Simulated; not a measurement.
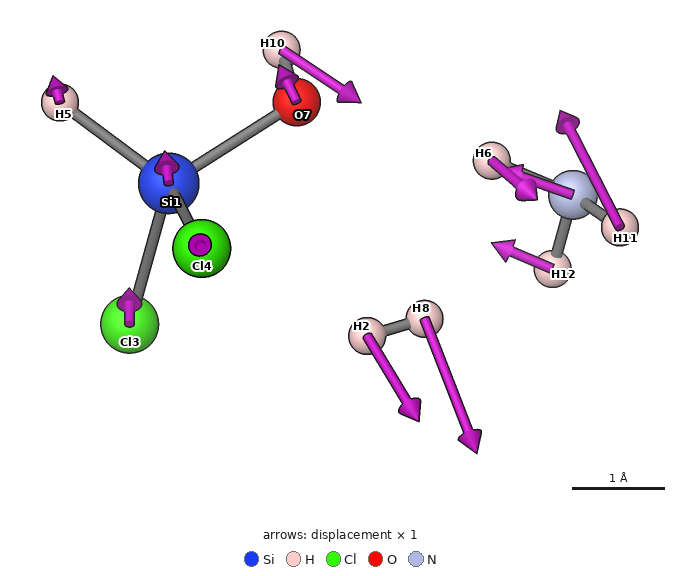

A relaxation of SiNH$_{7}$OCl$_{2}$. The starting structure is drawn; purple arrows show the displacements, at their true length. The two geometries are superimposed by the best rigid fit.

A ball-and-stick model, seen from a free direction.

The run was meant to prepare an end point of a later path (reaction) calculation, from a guessed geometry; whether the relaxed structure still is that end point isn't judged here.

Method: RKS PBE/def2-mTZVP.

Input file:
```yaml
crystal:
  periodic: [false, false, false]
  atoms:
    - { symbol: Si, position_ang: [-0.792231, 1.849927, 0.276522] }
    - { symbol: H, position_ang: [-1.073623, -0.856894, 0.514619] }
    - { symbol: Cl, position_ang: [-2.280339, 1.264183, -1.032768] }
    - { symbol: Cl, position_ang: [-1.271216, 1.375474, 2.215153] }
    - { symbol: H, position_ang: [-0.664385, 3.31903, 0.156323] }
    - { symbol: H, position_ang: [1.296501, -1.097683, -0.276043] }
    - { symbol: O, position_ang: [0.708845, 1.084611, -0.06585] }
    - { symbol: H, position_ang: [-0.578336, -1.313744, 0.332714] }
    - { symbol: "N", position_ang: [1.455145, -2.078554, -0.51354] }
    - { symbol: H, position_ang: [1.135421, 1.442043, -0.868333] }
    - { symbol: H, position_ang: [1.394559, -2.611127, 0.357736] }
    - { symbol: H, position_ang: [0.66966, -2.377364, -1.096533] }
basis:
  gaussian: { orbitals: def2-mTZVP }
hamiltonian:
  xc: pbe
relax:
  f_tol: 0.03
  max_steps: 50
```

Launched with:
```bash
dft run input.yaml --threads 4 --pin off --max-ram 5120MiB --backend cpu --events-out ev --progress --plain --runs-dir out
```

Q: Which element moves most?

A: Hydrogen: up to 1.84 Å, against 0.87 Å for nitrogen.

Q: What happened in the run?

A: After 28 accepted moves (31 points after the start) the energy has fallen by 0.962 eV. The largest force component goes from 1.7 to 0.016 eV/Å. The line search rejected the trial steps at points 22, 25, 27 of the run, counted from 0. The forces were under the threshold at step 26 (counted from 0), but the run went on from there. H11 moves most after the best rigid fit: 1.84 Å. By element the largest moves are H 1.84 Å, N 0.87 Å, Cl 0.54 Å, O 0.52 Å, Si 0.45 Å. Some distances before and after: Si1–O7 1.719 → 1.621 Å, H2–H8 0.698 → 0.752 Å, O7–H10 0.977 → 1.025 Å, Si1–Cl4 2.053 → 2.090 Å. Bond angles that change, for instance: Si1–O7–H10 112.5° → 119.0°, Cl4–Si1–O7 106.8° → 112.1°, Cl3–Si1–Cl4 111.4° → 106.2°. Among other motions, groups turn about Si1–O7 by about 130°.

The PBE/def2-mTZVP relaxation behind this (12 atoms in its input) took 86 s of wall time on 4 threads of Arm Neoverse N1, with a peak memory of 0.19 GiB. The host was shared, and the program was a development build.
